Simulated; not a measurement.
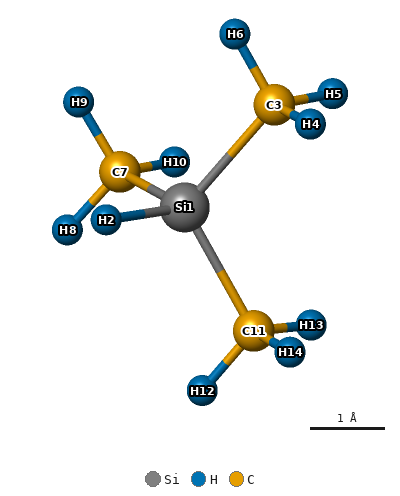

The input geometry (ball-and-stick view, seen at a tilt; atoms are numbered from 1 in the order of the input). Bond lengths as drawn: C–H 1.10 Å, C–Si 1.92 Å and H–Si 1.52 Å.

# Run report: C$_{3}$H$_{10}$Si, molecular dynamics (part 1 of 2)

System: C$_{3}$H$_{10}$Si.
Method: RKS PBE/6-31G.

It belongs to a series of runs on one base structure; here: dynamics from the start. Figures and captions count atoms from 1; the log counts them from 0 in places.

**Input**
```yaml
crystal:
  periodic: [false, false, false]
  atoms:
    - { symbol: Si, position_ang: [0.008433, -0.049761, -0.019225] }
    - { symbol: H, position_ang: [0.033131, -0.204616, 1.497475] }
    - { symbol: C, position_ang: [1.822788, 0.04592, -0.650462] }
    - { symbol: H, position_ang: [2.377761, -0.869706, -0.384512] }
    - { symbol: H, position_ang: [1.847169, 0.157323, -1.748349] }
    - { symbol: H, position_ang: [2.347038, 0.908205, -0.204709] }
    - { symbol: C, position_ang: [-0.940813, 1.566617, -0.450285] }
    - { symbol: H, position_ang: [-1.97674, 1.524005, -0.073282] }
    - { symbol: H, position_ang: [-0.445675, 2.442994, 0.00125] }
    - { symbol: H, position_ang: [-0.977442, 1.716292, -1.543271] }
    - { symbol: C, position_ang: [-0.885992, -1.577122, -0.771991] }
    - { symbol: H, position_ang: [-1.918325, -1.653068, -0.390406] }
    - { symbol: H, position_ang: [-0.929782, -1.498927, -1.872147] }
    - { symbol: H, position_ang: [-0.353751, -2.508258, -0.513485] }
basis:
  gaussian: { orbitals: "6-31G" }
hamiltonian:
  xc: pbe
md:
  timestep: 0.5
  n_steps: 166
  ensemble: nvt_langevin
  temperature: 300.0
  initial_velocities: maxwell_boltzmann
  seed: 781329
  friction: 0.05
```

Run as:
```bash
dft run input.yaml --threads 1 --pin off --max-ram 2048MiB --backend cpu --events-out ev --progress --plain --runs-dir out
```

**The program's output**
```
Engine: dft, aarch64-unknown-linux-gnu
Functional definition: PBE
  parameter kappa = 0.804
  parameter beta = 0.06672455060314922
  exchange = pbe_x(kappa = kappa, mu = beta*pi^2/3)
  correlation = pbe_c(beta = beta)
899 factors; integrals over basis functions are off by at most 1.7e-4 eV
mean field evaluation 1: about -11127.4136 eV, gradient 7.7e1 eV
mean field evaluation 2: about -11110.8883 eV, gradient 1.0e2 eV
mean field evaluation 4: about -11141.7423 eV, gradient 1.9e0 eV
mean field evaluation 8: about -11141.7486 eV, gradient 6.1e-2 eV
mean field -11141.74866393 eV, -409.4517112510 hartree, gradient 9.6e-6 eV, S^2 0.000000; 0 other end points of the search recorded, 0 dependent functions left out
the calculation of the forces begins
reference -11141.74869066 eV, -409.4517122334 hartree; 21, 21 occupied and 39, 39 virtual orbitals, 899 factors
md step     0: t =     0.00 fs  T =   278.6 K  F+E_penalty+E_count = -11141.74866393 eV  E_kin = 0.504114 eV  (23 SCF iters)
these checks for a lower state are left out or cut short: starts, cluster_reference, orbital_swaps, neighbouring_geometries, increment
899 factors; integrals over basis functions are off by at most 1.7e-4 eV
mean field evaluation 16: about -11141.7362 eV, gradient 1.1e0 eV
mean field -11141.73049343 eV, -409.4510434974 hartree, gradient 5.5e-5 eV, S^2 0.000000; 0 other end points of the search recorded, 0 dependent functions left out
the calculation of the forces begins
reference -11141.73052020 eV, -409.4510444813 hartree; 21, 21 occupied and 39, 39 virtual orbitals, 899 factors
md step     1: t =     0.50 fs  T =   263.3 K  F+E_penalty+E_count = -11141.73049343 eV  E_kin = 0.476478 eV  (23 SCF iters)
[... from here on the SCF iterations and repeated set-up lines of each step are left out, up to the last step ...]
md step     2: t =     1.00 fs  T =   295.1 K  F+E_penalty+E_count = -11141.68024165 eV  E_kin = 0.533948 eV  (23 SCF iters)
md step     3: t =     1.50 fs  T =   255.6 K  F+E_penalty+E_count = -11141.60618973 eV  E_kin = 0.462569 eV  (24 SCF iters)
md step     4: t =     2.00 fs  T =   225.8 K  F+E_penalty+E_count = -11141.52523663 eV  E_kin = 0.408576 eV  (23 SCF iters)
md step     5: t =     2.50 fs  T =   183.6 K  F+E_penalty+E_count = -11141.46032004 eV  E_kin = 0.332283 eV  (23 SCF iters)
md step     6: t =     3.00 fs  T =   159.1 K  F+E_penalty+E_count = -11141.42838434 eV  E_kin = 0.287850 eV  (23 SCF iters)
md step     7: t =     3.50 fs  T =   166.0 K  F+E_penalty+E_count = -11141.42249386 eV  E_kin = 0.300361 eV  (23 SCF iters)
md step     8: t =     4.00 fs  T =   171.8 K  F+E_penalty+E_count = -11141.43209976 eV  E_kin = 0.310847 eV  (23 SCF iters)
md step     9: t =     4.50 fs  T =   192.2 K  F+E_penalty+E_count = -11141.44483329 eV  E_kin = 0.347819 eV  (23 SCF iters)
md step    10: t =     5.00 fs  T =   208.3 K  F+E_penalty+E_count = -11141.45063993 eV  E_kin = 0.376928 eV  (24 SCF iters)
md step    11: t =     5.50 fs  T =   214.0 K  F+E_penalty+E_count = -11141.45043314 eV  E_kin = 0.387278 eV  (22 SCF iters)
md step    12: t =     6.00 fs  T =   238.0 K  F+E_penalty+E_count = -11141.44200642 eV  E_kin = 0.430643 eV  (23 SCF iters)
md step    13: t =     6.50 fs  T =   219.8 K  F+E_penalty+E_count = -11141.41863292 eV  E_kin = 0.397764 eV  (23 SCF iters)
md step    14: t =     7.00 fs  T =   212.0 K  F+E_penalty+E_count = -11141.37787656 eV  E_kin = 0.383634 eV  (23 SCF iters)
md step    15: t =     7.50 fs  T =   182.5 K  F+E_penalty+E_count = -11141.33725992 eV  E_kin = 0.330207 eV  (24 SCF iters)
md step    16: t =     8.00 fs  T =   185.2 K  F+E_penalty+E_count = -11141.31773055 eV  E_kin = 0.335196 eV  (23 SCF iters)
md step    17: t =     8.50 fs  T =   182.9 K  F+E_penalty+E_count = -11141.32964702 eV  E_kin = 0.330896 eV  (24 SCF iters)
md step    18: t =     9.00 fs  T =   200.2 K  F+E_penalty+E_count = -11141.37765003 eV  E_kin = 0.362352 eV  (24 SCF iters)
md step    19: t =     9.50 fs  T =   245.4 K  F+E_penalty+E_count = -11141.44623699 eV  E_kin = 0.444042 eV  (25 SCF iters)
md step    20: t =    10.00 fs  T =   273.8 K  F+E_penalty+E_count = -11141.51128310 eV  E_kin = 0.495437 eV  (24 SCF iters)
md step    21: t =    10.50 fs  T =   269.3 K  F+E_penalty+E_count = -11141.55525816 eV  E_kin = 0.487331 eV  (23 SCF iters)
md step    22: t =    11.00 fs  T =   290.4 K  F+E_penalty+E_count = -11141.57143646 eV  E_kin = 0.525511 eV  (23 SCF iters)
md step    23: t =    11.50 fs  T =   280.0 K  F+E_penalty+E_count = -11141.56004928 eV  E_kin = 0.506682 eV  (23 SCF iters)
md step    24: t =    12.00 fs  T =   291.0 K  F+E_penalty+E_count = -11141.53368419 eV  E_kin = 0.526605 eV  (24 SCF iters)
md step    25: t =    12.50 fs  T =   291.8 K  F+E_penalty+E_count = -11141.49964163 eV  E_kin = 0.527992 eV  (23 SCF iters)
md step    26: t =    13.00 fs  T =   300.7 K  F+E_penalty+E_count = -11141.46065777 eV  E_kin = 0.544120 eV  (23 SCF iters)
md step    27: t =    13.50 fs  T =   255.2 K  F+E_penalty+E_count = -11141.42114859 eV  E_kin = 0.461773 eV  (23 SCF iters)
md step    28: t =    14.00 fs  T =   222.7 K  F+E_penalty+E_count = -11141.38401506 eV  E_kin = 0.402957 eV  (23 SCF iters)
md step    29: t =    14.50 fs  T =   225.9 K  F+E_penalty+E_count = -11141.35939771 eV  E_kin = 0.408837 eV  (23 SCF iters)
md step    30: t =    15.00 fs  T =   240.3 K  F+E_penalty+E_count = -11141.35302153 eV  E_kin = 0.434838 eV  (23 SCF iters)
md step    31: t =    15.50 fs  T =   253.9 K  F+E_penalty+E_count = -11141.35545734 eV  E_kin = 0.459515 eV  (23 SCF iters)
md step    32: t =    16.00 fs  T =   237.7 K  F+E_penalty+E_count = -11141.35559349 eV  E_kin = 0.430176 eV  (23 SCF iters)
md step    33: t =    16.50 fs  T =   224.0 K  F+E_penalty+E_count = -11141.35388234 eV  E_kin = 0.405295 eV  (23 SCF iters)
md step    34: t =    17.00 fs  T =   189.9 K  F+E_penalty+E_count = -11141.34791659 eV  E_kin = 0.343576 eV  (23 SCF iters)
md step    35: t =    17.50 fs  T =   190.3 K  F+E_penalty+E_count = -11141.34364405 eV  E_kin = 0.344346 eV  (23 SCF iters)
md step    36: t =    18.00 fs  T =   186.0 K  F+E_penalty+E_count = -11141.34434302 eV  E_kin = 0.336521 eV  (23 SCF iters)
md step    37: t =    18.50 fs  T =   196.7 K  F+E_penalty+E_count = -11141.35032382 eV  E_kin = 0.355951 eV  (22 SCF iters)
md step    38: t =    19.00 fs  T =   196.5 K  F+E_penalty+E_count = -11141.37020195 eV  E_kin = 0.355580 eV  (23 SCF iters)
md step    39: t =    19.50 fs  T =   221.4 K  F+E_penalty+E_count = -11141.39763074 eV  E_kin = 0.400679 eV  (23 SCF iters)
md step    40: t =    20.00 fs  T =   236.1 K  F+E_penalty+E_count = -11141.42665219 eV  E_kin = 0.427259 eV  (23 SCF iters)
md step    41: t =    20.50 fs  T =   261.0 K  F+E_penalty+E_count = -11141.45599879 eV  E_kin = 0.472372 eV  (25 SCF iters)
md step    42: t =    21.00 fs  T =   284.2 K  F+E_penalty+E_count = -11141.47492441 eV  E_kin = 0.514276 eV  (22 SCF iters)
md step    43: t =    21.50 fs  T =   286.8 K  F+E_penalty+E_count = -11141.47500087 eV  E_kin = 0.519087 eV  (22 SCF iters)
md step    44: t =    22.00 fs  T =   288.5 K  F+E_penalty+E_count = -11141.45543015 eV  E_kin = 0.522077 eV  (22 SCF iters)
md step    45: t =    22.50 fs  T =   254.0 K  F+E_penalty+E_count = -11141.42407082 eV  E_kin = 0.459579 eV  (22 SCF iters)
md step    46: t =    23.00 fs  T =   214.9 K  F+E_penalty+E_count = -11141.39295243 eV  E_kin = 0.388975 eV  (23 SCF iters)
md step    47: t =    23.50 fs  T =   223.1 K  F+E_penalty+E_count = -11141.37606156 eV  E_kin = 0.403712 eV  (22 SCF iters)
md step    48: t =    24.00 fs  T =   216.3 K  F+E_penalty+E_count = -11141.38549624 eV  E_kin = 0.391489 eV  (22 SCF iters)
md step    49: t =    24.50 fs  T =   253.9 K  F+E_penalty+E_count = -11141.41632745 eV  E_kin = 0.459553 eV  (22 SCF iters)
md step    50: t =    25.00 fs  T =   250.1 K  F+E_penalty+E_count = -11141.44993913 eV  E_kin = 0.452661 eV  (22 SCF iters)
md step    51: t =    25.50 fs  T =   274.4 K  F+E_penalty+E_count = -11141.47152415 eV  E_kin = 0.496606 eV  (21 SCF iters)
md step    52: t =    26.00 fs  T =   269.0 K  F+E_penalty+E_count = -11141.47930586 eV  E_kin = 0.486732 eV  (22 SCF iters)
md step    53: t =    26.50 fs  T =   232.4 K  F+E_penalty+E_count = -11141.47237825 eV  E_kin = 0.420532 eV  (21 SCF iters)
md step    54: t =    27.00 fs  T =   260.5 K  F+E_penalty+E_count = -11141.44920898 eV  E_kin = 0.471350 eV  (23 SCF iters)
md step    55: t =    27.50 fs  T =   225.0 K  F+E_penalty+E_count = -11141.41250352 eV  E_kin = 0.407192 eV  (22 SCF iters)
md step    56: t =    28.00 fs  T =   203.3 K  F+E_penalty+E_count = -11141.37611585 eV  E_kin = 0.367865 eV  (22 SCF iters)
md step    57: t =    28.50 fs  T =   214.1 K  F+E_penalty+E_count = -11141.35203810 eV  E_kin = 0.387427 eV  (22 SCF iters)
md step    58: t =    29.00 fs  T =   210.2 K  F+E_penalty+E_count = -11141.34170402 eV  E_kin = 0.380397 eV  (22 SCF iters)
md step    59: t =    29.50 fs  T =   228.0 K  F+E_penalty+E_count = -11141.34608435 eV  E_kin = 0.412627 eV  (22 SCF iters)
md step    60: t =    30.00 fs  T =   233.0 K  F+E_penalty+E_count = -11141.36353652 eV  E_kin = 0.421643 eV  (22 SCF iters)
md step    61: t =    30.50 fs  T =   235.4 K  F+E_penalty+E_count = -11141.38181519 eV  E_kin = 0.425942 eV  (22 SCF iters)
md step    62: t =    31.00 fs  T =   239.8 K  F+E_penalty+E_count = -11141.39503466 eV  E_kin = 0.433973 eV  (22 SCF iters)
md step    63: t =    31.50 fs  T =   248.8 K  F+E_penalty+E_count = -11141.40398272 eV  E_kin = 0.450234 eV  (22 SCF iters)
md step    64: t =    32.00 fs  T =   270.2 K  F+E_penalty+E_count = -11141.40794955 eV  E_kin = 0.489036 eV  (24 SCF iters)
md step    65: t =    32.50 fs  T =   255.2 K  F+E_penalty+E_count = -11141.40099216 eV  E_kin = 0.461744 eV  (23 SCF iters)
md step    66: t =    33.00 fs  T =   239.2 K  F+E_penalty+E_count = -11141.38742143 eV  E_kin = 0.432945 eV  (22 SCF iters)
md step    67: t =    33.50 fs  T =   249.0 K  F+E_penalty+E_count = -11141.38004286 eV  E_kin = 0.450515 eV  (22 SCF iters)
md step    68: t =    34.00 fs  T =   256.9 K  F+E_penalty+E_count = -11141.38824860 eV  E_kin = 0.464902 eV  (23 SCF iters)
md step    69: t =    34.50 fs  T =   267.4 K  F+E_penalty+E_count = -11141.41204391 eV  E_kin = 0.483980 eV  (23 SCF iters)
md step    70: t =    35.00 fs  T =   324.6 K  F+E_penalty+E_count = -11141.44712871 eV  E_kin = 0.587361 eV  (23 SCF iters)
md step    71: t =    35.50 fs  T =   355.6 K  F+E_penalty+E_count = -11141.48084457 eV  E_kin = 0.643565 eV  (22 SCF iters)
md step    72: t =    36.00 fs  T =   377.9 K  F+E_penalty+E_count = -11141.50143451 eV  E_kin = 0.683929 eV  (22 SCF iters)
md step    73: t =    36.50 fs  T =   380.5 K  F+E_penalty+E_count = -11141.49806063 eV  E_kin = 0.688517 eV  (23 SCF iters)
md step    74: t =    37.00 fs  T =   350.4 K  F+E_penalty+E_count = -11141.46680417 eV  E_kin = 0.634096 eV  (23 SCF iters)
md step    75: t =    37.50 fs  T =   289.3 K  F+E_penalty+E_count = -11141.41398980 eV  E_kin = 0.523467 eV  (23 SCF iters)
md step    76: t =    38.00 fs  T =   280.7 K  F+E_penalty+E_count = -11141.35730762 eV  E_kin = 0.508053 eV  (23 SCF iters)
md step    77: t =    38.50 fs  T =   289.3 K  F+E_penalty+E_count = -11141.31202877 eV  E_kin = 0.523579 eV  (23 SCF iters)
md step    78: t =    39.00 fs  T =   340.5 K  F+E_penalty+E_count = -11141.27887452 eV  E_kin = 0.616224 eV  (22 SCF iters)
md step    79: t =    39.50 fs  T =   312.8 K  F+E_penalty+E_count = -11141.25487334 eV  E_kin = 0.566096 eV  (22 SCF iters)
md step    80: t =    40.00 fs  T =   287.5 K  F+E_penalty+E_count = -11141.24889279 eV  E_kin = 0.520238 eV  (23 SCF iters)
md step    81: t =    40.50 fs  T =   328.7 K  F+E_penalty+E_count = -11141.26901164 eV  E_kin = 0.594775 eV  (23 SCF iters)
md step    82: t =    41.00 fs  T =   347.9 K  F+E_penalty+E_count = -11141.30576306 eV  E_kin = 0.629621 eV  (23 SCF iters)
md step    83: t =    41.50 fs  T =   339.8 K  F+E_penalty+E_count = -11141.33967168 eV  E_kin = 0.614882 eV  (23 SCF iters)
md step    84: t =    42.00 fs  T =   365.2 K  F+E_penalty+E_count = -11141.36287595 eV  E_kin = 0.660865 eV  (23 SCF iters)
md step    85: t =    42.50 fs  T =   364.7 K  F+E_penalty+E_count = -11141.37530787 eV  E_kin = 0.660023 eV  (23 SCF iters)
md step    86: t =    43.00 fs  T =   360.4 K  F+E_penalty+E_count = -11141.37401772 eV  E_kin = 0.652226 eV  (25 SCF iters)
md step    87: t =    43.50 fs  T =   373.3 K  F+E_penalty+E_count = -11141.35821401 eV  E_kin = 0.675495 eV  (23 SCF iters)
md step    88: t =    44.00 fs  T =   326.5 K  F+E_penalty+E_count = -11141.32587311 eV  E_kin = 0.590771 eV  (23 SCF iters)
md step    89: t =    44.50 fs  T =   283.0 K  F+E_penalty+E_count = -11141.29356140 eV  E_kin = 0.512098 eV  (24 SCF iters)
md step    90: t =    45.00 fs  T =   258.2 K  F+E_penalty+E_count = -11141.27371887 eV  E_kin = 0.467192 eV  (22 SCF iters)
md step    91: t =    45.50 fs  T =   258.2 K  F+E_penalty+E_count = -11141.26559645 eV  E_kin = 0.467186 eV  (22 SCF iters)
md step    92: t =    46.00 fs  T =   272.9 K  F+E_penalty+E_count = -11141.28122853 eV  E_kin = 0.493838 eV  (22 SCF iters)
md step    93: t =    46.50 fs  T =   320.1 K  F+E_penalty+E_count = -11141.30381701 eV  E_kin = 0.579225 eV  (22 SCF iters)
md step    94: t =    47.00 fs  T =   326.9 K  F+E_penalty+E_count = -11141.31140146 eV  E_kin = 0.591636 eV  (22 SCF iters)
md step    95: t =    47.50 fs  T =   300.1 K  F+E_penalty+E_count = -11141.30307354 eV  E_kin = 0.543030 eV  (22 SCF iters)
md step    96: t =    48.00 fs  T =   288.0 K  F+E_penalty+E_count = -11141.28732907 eV  E_kin = 0.521114 eV  (23 SCF iters)
md step    97: t =    48.50 fs  T =   290.8 K  F+E_penalty+E_count = -11141.26938659 eV  E_kin = 0.526250 eV  (23 SCF iters)
md step    98: t =    49.00 fs  T =   293.9 K  F+E_penalty+E_count = -11141.25548922 eV  E_kin = 0.531880 eV  (22 SCF iters)
md step    99: t =    49.50 fs  T =   276.0 K  F+E_penalty+E_count = -11141.24888369 eV  E_kin = 0.499392 eV  (23 SCF iters)
md step   100: t =    50.00 fs  T =   254.2 K  F+E_penalty+E_count = -11141.25582715 eV  E_kin = 0.459969 eV  (22 SCF iters)
md step   101: t =    50.50 fs  T =   277.1 K  F+E_penalty+E_count = -11141.27278257 eV  E_kin = 0.501520 eV  (23 SCF iters)
md step   102: t =    51.00 fs  T =   279.9 K  F+E_penalty+E_count = -11141.28538374 eV  E_kin = 0.506505 eV  (22 SCF iters)
md step   103: t =    51.50 fs  T =   243.5 K  F+E_penalty+E_count = -11141.29065989 eV  E_kin = 0.440633 eV  (22 SCF iters)
md step   104: t =    52.00 fs  T =   258.4 K  F+E_penalty+E_count = -11141.28998605 eV  E_kin = 0.467655 eV  (22 SCF iters)
md step   105: t =    52.50 fs  T =   261.7 K  F+E_penalty+E_count = -11141.27801144 eV  E_kin = 0.473604 eV  (22 SCF iters)
md step   106: t =    53.00 fs  T =   214.8 K  F+E_penalty+E_count = -11141.25897553 eV  E_kin = 0.388730 eV  (22 SCF iters)
md step   107: t =    53.50 fs  T =   205.6 K  F+E_penalty+E_count = -11141.24837055 eV  E_kin = 0.372109 eV  (22 SCF iters)
md step   108: t =    54.00 fs  T =   210.3 K  F+E_penalty+E_count = -11141.25478383 eV  E_kin = 0.380548 eV  (22 SCF iters)
md step   109: t =    54.50 fs  T =   239.4 K  F+E_penalty+E_count = -11141.27707095 eV  E_kin = 0.433182 eV  (23 SCF iters)
md step   110: t =    55.00 fs  T =   251.7 K  F+E_penalty+E_count = -11141.29406491 eV  E_kin = 0.455397 eV  (22 SCF iters)
md step   111: t =    55.50 fs  T =   229.7 K  F+E_penalty+E_count = -11141.29081489 eV  E_kin = 0.415623 eV  (22 SCF iters)
md step   112: t =    56.00 fs  T =   211.4 K  F+E_penalty+E_count = -11141.27283901 eV  E_kin = 0.382559 eV  (22 SCF iters)
md step   113: t =    56.50 fs  T =   211.0 K  F+E_penalty+E_count = -11141.25268545 eV  E_kin = 0.381855 eV  (22 SCF iters)
md step   114: t =    57.00 fs  T =   197.6 K  F+E_penalty+E_count = -11141.24667050 eV  E_kin = 0.357504 eV  (22 SCF iters)
md step   115: t =    57.50 fs  T =   209.9 K  F+E_penalty+E_count = -11141.26371957 eV  E_kin = 0.379881 eV  (22 SCF iters)
md step   116: t =    58.00 fs  T =   281.3 K  F+E_penalty+E_count = -11141.29434596 eV  E_kin = 0.509066 eV  (22 SCF iters)
md step   117: t =    58.50 fs  T =   317.0 K  F+E_penalty+E_count = -11141.31830008 eV  E_kin = 0.573603 eV  (21 SCF iters)
md step   118: t =    59.00 fs  T =   346.4 K  F+E_penalty+E_count = -11141.31698269 eV  E_kin = 0.626936 eV  (23 SCF iters)
md step   119: t =    59.50 fs  T =   323.9 K  F+E_penalty+E_count = -11141.29500426 eV  E_kin = 0.586104 eV  (22 SCF iters)
md step   120: t =    60.00 fs  T =   334.0 K  F+E_penalty+E_count = -11141.26870748 eV  E_kin = 0.604506 eV  (22 SCF iters)
md step   121: t =    60.50 fs  T =   310.0 K  F+E_penalty+E_count = -11141.24614452 eV  E_kin = 0.560920 eV  (22 SCF iters)
md step   122: t =    61.00 fs  T =   325.5 K  F+E_penalty+E_count = -11141.23431335 eV  E_kin = 0.589102 eV  (23 SCF iters)
md step   123: t =    61.50 fs  T =   311.1 K  F+E_penalty+E_count = -11141.23469281 eV  E_kin = 0.562935 eV  (22 SCF iters)
md step   124: t =    62.00 fs  T =   299.7 K  F+E_penalty+E_count = -11141.23361655 eV  E_kin = 0.542379 eV  (23 SCF iters)
md step   125: t =    62.50 fs  T =   273.6 K  F+E_penalty+E_count = -11141.22056097 eV  E_kin = 0.495167 eV  (22 SCF iters)
md step   126: t =    63.00 fs  T =   264.5 K  F+E_penalty+E_count = -11141.21039787 eV  E_kin = 0.478591 eV  (24 SCF iters)
md step   127: t =    63.50 fs  T =   252.3 K  F+E_penalty+E_count = -11141.20533226 eV  E_kin = 0.456502 eV  (23 SCF iters)
md step   128: t =    64.00 fs  T =   269.9 K  F+E_penalty+E_count = -11141.20513779 eV  E_kin = 0.488477 eV  (24 SCF iters)
md step   129: t =    64.50 fs  T =   287.4 K  F+E_penalty+E_count = -11141.20899538 eV  E_kin = 0.520134 eV  (23 SCF iters)
md step   130: t =    65.00 fs  T =   284.7 K  F+E_penalty+E_count = -11141.21183641 eV  E_kin = 0.515230 eV  (25 SCF iters)
md step   131: t =    65.50 fs  T =   281.9 K  F+E_penalty+E_count = -11141.20890929 eV  E_kin = 0.510058 eV  (24 SCF iters)
md step   132: t =    66.00 fs  T =   253.8 K  F+E_penalty+E_count = -11141.19386617 eV  E_kin = 0.459363 eV  (23 SCF iters)
```

The PBE/6-31G dynamics run behind this (14 atoms in its input) took 7.3 min of wall time on one thread of Arm Neoverse V2, with a peak memory of 0.11 GiB. The host was shared, so the time is rough. The program was a development build.
